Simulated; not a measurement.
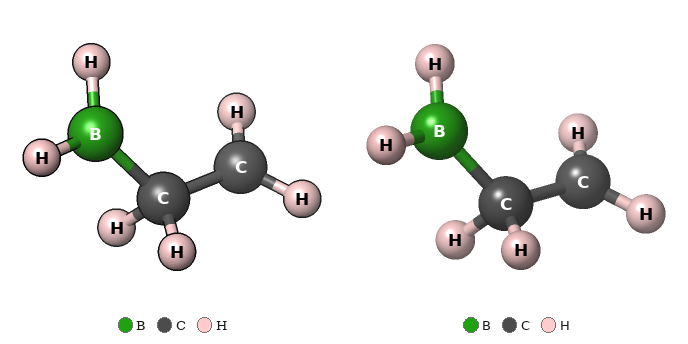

Both panels show the same species.

The species is neutral and a spin doublet. The geometry was computed by an optimisation with PBE0-D4/def2-TZVP. No frequency run is at hand to confirm it as a minimum.

Count the atoms of each element.

Answer. C₂H₆B, 9 atoms: 2 carbon, 6 hydrogen and 1 boron.

How many bonds of each kind are drawn?

Answer. 4 C–H, 2 B–H, 1 C–B, 1 C–C. Sticks follow a distance rule.

The parts below concern this one geometry. Atoms keep their numbers from picture to picture.

**Geometry**

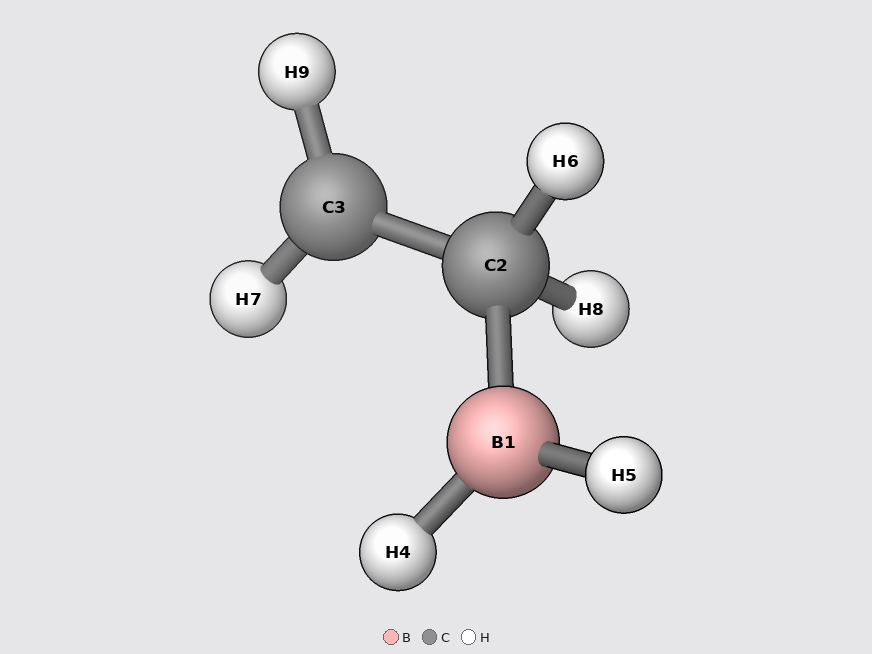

Atoms carry their numbers in the input. No frequency run is at hand to confirm it as a minimum.

Estimate the angles C2–B1–H4, C2–B1–H5, B1–C2–C3, B1–C2–H6, B1–C2–H8, C3–C2–H6, C3–C2–H8, C2–C3–H7, C2–C3–H9.

| angle | degrees |
| --- | --- |
| C2–B1–H4 | 120.7 |
| C2–B1–H5 | 119.6 |
| B1–C2–C3 | 120.2 |
| B1–C2–H6 | 114.1 |
| B1–C2–H8 | 92.4 |
| C3–C2–H6 | 113.1 |
| C3–C2–H8 | 110.2 |
| C2–C3–H7 | 120.5 |
| C2–C3–H9 | 121.4 |

**Charges**

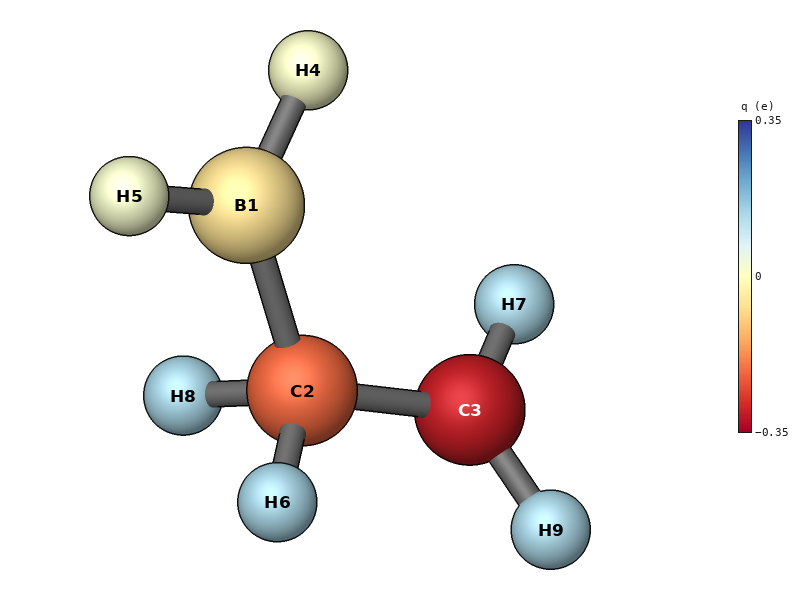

Atoms are coloured by their Mulliken charges. No frequency run is at hand to confirm it as a minimum. Level of theory: UKS PBE0-D4/def2-TZVP.

Which atom carries the highest charge (most positive or least negative)?

Answer. H6, H7, H8, H9 (0.14 e).

And the lowest?

Answer. C3 (−0.30 e).

Give the Mulliken charges atom by atom.

| atom | value (e) |
| --- | --- |
| B1 | −0.06 |
| C2 | −0.21 |
| C3 | −0.30 |
| H4 | 0.01 |
| H5 | 0.02 |
| H6 | 0.14 |
| H7 | 0.14 |
| H8 | 0.14 |
| H9 | 0.14 |

**Dipole moment**

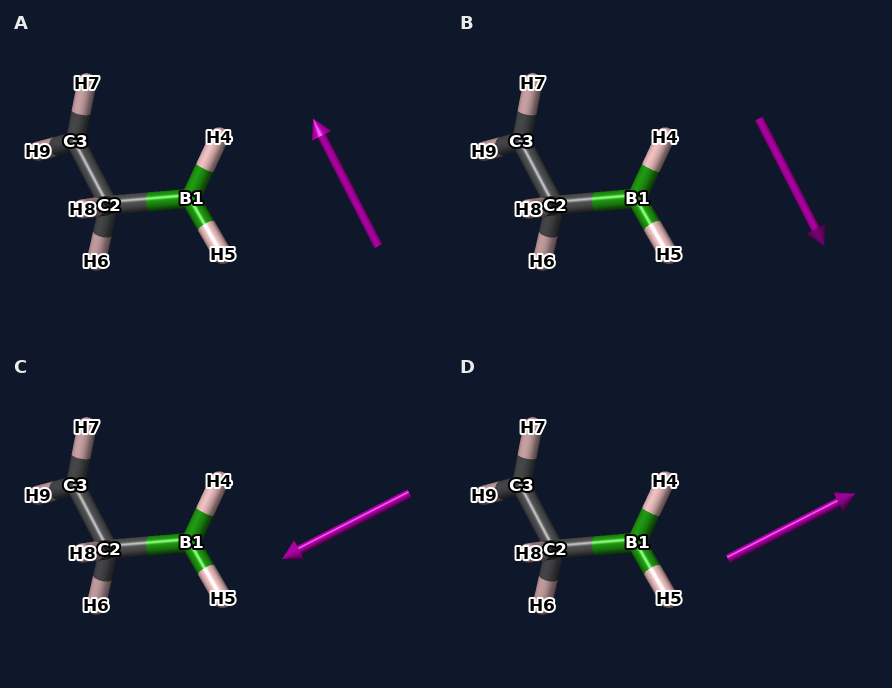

The same molecule four times, each with an arrow. No frequency run is at hand to confirm it as a minimum. Properties computed with UKS PBE0-D4/def2-TZVP.

Which arrow points along the dipole moment, from the negative to the positive end?

Answer. C. The dipole moment is 0.65 D; it points from the side of H4 to the side of H6, H9 (the outermost atoms at the two ends).

**Electronic properties**

No frequency run is at hand to confirm it as a minimum. Method: UKS PBE0-D4/def2-TZVPP.

Computed properties:

- HOMO energy (Kohn–Sham orbital): −5.83 eV
- ⟨S²⟩ of the determinant: 0.755
- dispersion correction: −9.0 kJ/mol

Mulliken values depend strongly on the basis set and can even reverse the polarity of a bond.

Wall times with 9 atoms in the input: PBE0-D4/def2-TZVPP, 3.6 s; PBE0-D4/def2-TZVP, 55 s. They ran on 2 threads of Arm Neoverse V1. Launch command: `dft run in.yaml --threads 2 --pin off --events-out ev --progress --plain --max-ram 4352MiB`. This isn't a like-for-like benchmark. The hosts were shared with other jobs. The program was a development build.
